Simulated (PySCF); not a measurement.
## BSiPH6S: NMR shielding calculation

BSiPH6S, SMILES [SiH3]SBP, computed with GIAO PBE0/pcSseg-1 NMR shielding, non-relativistic, gas phase (PySCF 2.14.0).

Some settings of this run were made unusual or wrong on purpose. The geometry comes from this level: GFN2-xTB.

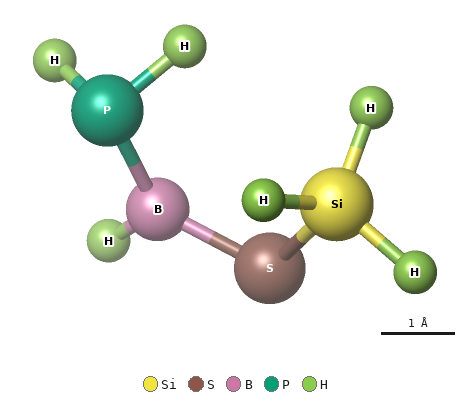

**Figure 1.** The structure as given in the input (ball-and-stick view, seen at a tilt). Bond lengths as drawn: B–H 1.17 Å, B–P 1.89 Å, B–S 1.76 Å, H–P 1.38 Å, H–Si 1.45 to 1.46 Å and S–Si 2.17 Å.

The input
```
{"job": {"kind": "nmr", "xc": "PBE0", "basis": "pcSseg-1", "pop": false, "scf": {"damp": 0.9, "max_cycle": 89}}, "charge": 0, "multiplicity": 1}
Si    -1.701169     0.633650     0.210521
S     -0.695782    -0.251959    -1.497874
B      0.998266    -0.454222    -1.061837
P      1.751590     0.057115     0.597344
H     -0.894396     1.755725     0.673933
H     -1.833518    -0.404246     1.230044
H     -2.975857     1.012597    -0.375052
H      1.706277    -0.826972    -1.915780
H      0.904558    -0.622167     1.453964
H      2.748914    -0.894866     0.662209
```

The first line tells a small driver script what to run in PySCF; the rest is the geometry in Å.

Machine: 1 CPU thread, shared host.

Run as:
```bash
OMP_NUM_THREADS=1 python <driver script> task.json out
```

Output
```
damping 0.90 in the first 6 cycles
final grid: 79040 points
cycle   1  E = -1057.0267723199  dE =  1.554e-01  |g| = 2.112e-01  |ddm| = 2.831e+00
cycle   2  E = -1057.0319768470  dE = -5.205e-03  |g| = 1.723e-01  |ddm| = 6.547e-02
cycle   3  E = -1057.0353226706  dE = -3.346e-03  |g| = 1.418e-01  |ddm| = 5.252e-02
cycle   4  E = -1057.0375020382  dE = -2.179e-03  |g| = 1.178e-01  |ddm| = 4.234e-02
cycle   5  E = -1057.0389426317  dE = -1.441e-03  |g| = 9.880e-02  |ddm| = 3.432e-02
cycle   6  E = -1057.0403582804  dE = -1.416e-03  |g| = 7.909e-02  |ddm| = 2.776e-01
cycle   7  E = -1057.0399203256  dE =  4.380e-04  |g| = 8.876e-02  |ddm| = 2.502e-01
cycle   8  E = -1057.0423479396  dE = -2.428e-03  |g| = 7.224e-03  |ddm| = 1.294e-01
cycle   9  E = -1057.0423631421  dE = -1.520e-05  |g| = 2.200e-03  |ddm| = 1.218e-02
cycle  10  E = -1057.0423644576  dE = -1.316e-06  |g| = 5.322e-04  |ddm| = 2.833e-03
cycle  11  E = -1057.0423645389  dE = -8.130e-08  |g| = 1.773e-04  |ddm| = 8.807e-04
cycle  12  E = -1057.0423645488  dE = -9.840e-09  |g| = 3.033e-05  |ddm| = 3.118e-04
cycle  13  E = -1057.0423645491  dE = -3.022e-10  |g| = 4.321e-06  |ddm| = 4.862e-05
converged SCF energy = -1057.0423645491

GIAO shielding tensors (ppm)
atom      isotropic    diamagn.    paramagn.     s11        s22        s33       span
  0 Si     411.702     879.884    -468.182    383.048    404.675    447.384     64.336
  1 S      504.948    1059.840    -554.892    164.996    587.623    762.225    597.230
  2 B       22.985     198.165    -175.180    -60.775     -2.866    132.596    193.371
  3 P      529.536     968.399    -438.863    456.510    519.894    612.205    155.695
  4 H       26.906      29.529      -2.623     23.051     26.336     31.331      8.280
  5 H       27.003      29.683      -2.681     23.670     25.278     32.060      8.390
  6 H       27.105      28.837      -1.732     23.303     25.134     32.877      9.574
  7 H       23.439      29.521      -6.082     19.691     24.251     26.376      6.685
  8 H       29.445      31.510      -2.065     24.025     28.924     35.386     11.361
  9 H       29.028      30.207      -1.179     24.231     26.000     36.854     12.623
```

Outcome

```json
{"quantity": "outcome", "value": "converged"}
{"quantity": "total energy", "value": "−1057.042365 hartree"}
{"quantity": "HOMO", "value": "−7.32 eV"}
{"quantity": "LUMO", "value": "−1.39 eV"}
{"quantity": "dipole moment", "value": "1.64 D"}
{"quantity": "isotropic shielding, Si", "value": "411.7 ppm"}
{"quantity": "isotropic shielding, S", "value": "504.9 ppm"}
{"quantity": "isotropic shielding, B", "value": "23.0 ppm"}
{"quantity": "isotropic shielding, P", "value": "529.5 ppm"}
{"quantity": "isotropic shielding, H", "value": "23.4 to 29.4 ppm"}
{"quantity": "wall time", "value": "7.7 s"}
{"quantity": "peak memory", "value": "0.54 GiB"}
```

Diagnosis

Some settings of this run were drawn to be unusual or wrong. It converged; results that depend on the unusual settings are not reference values.

Hardware used: one thread of Arm Neoverse V1. The machine was shared with other jobs.
